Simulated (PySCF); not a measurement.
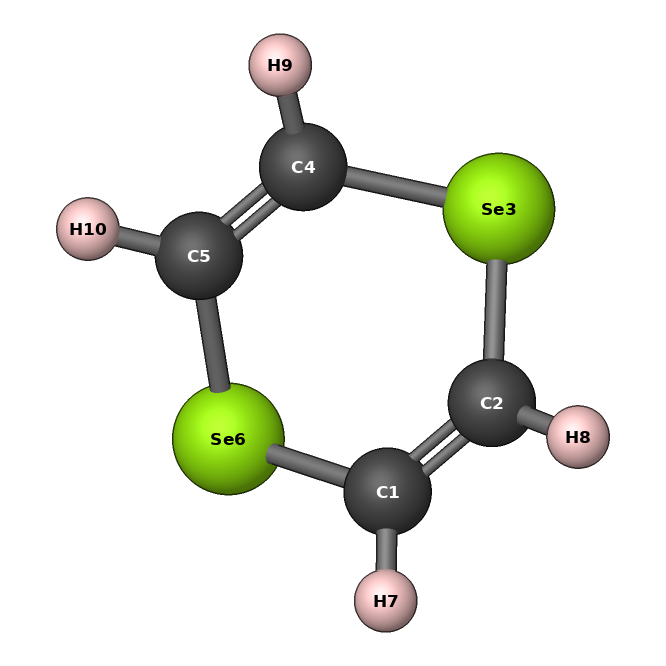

The questions are on IAO charges. The geometry was computed by an optimisation with PBE0-D3(BJ)/def2-SVP. No frequency run is at hand to confirm it as a minimum. Properties computed with PBE0/pcSseg-1 in cyclohexane (IEF-PCM) (PySCF 2.14.0).

Give the IAO charges atom by atom.

```tsv
atom	value (e)
C1	−0.30
C2	−0.30
Se3	0.25
C4	−0.30
C5	−0.30
Se6	0.25
H7	0.18
H8	0.18
H9	0.18
H10	0.18
```

The PBE0/pcSseg-1 NMR shielding run behind this (10 atoms in its input) took 21 s (wall time) on one thread (processor not recorded).
